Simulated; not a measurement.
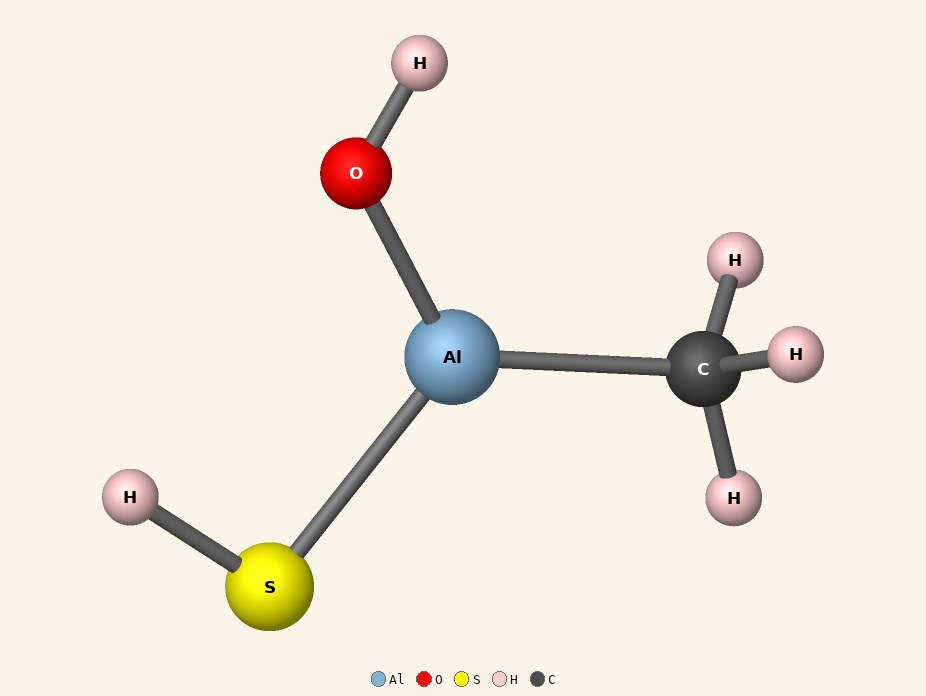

Harmonic vibrations computed with RKS PBE0-D4/def2-TZVP at a stationary point of the same level.

Q: Minimum or transition state?

A: A minimum: no imaginary frequency, and the lowest mode lies at 38 cm⁻¹.

Q: List the wavenumbers.

A: 21 modes: 38, 143, 193, 207, 273, 325, 451, 581, 616, 656, 669, 715, 878, 1223, 1441, 1443, 2709, 3043, 3120, 3134, 3964 cm⁻¹.

The PBE0-D4/def2-TZVP vibrational analysis behind this (9 atoms in its input) needed 2 min (wall time) on 4 threads of Intel Xeon Platinum 8488C. The host was shared, so the time is rough. The program was a development build.
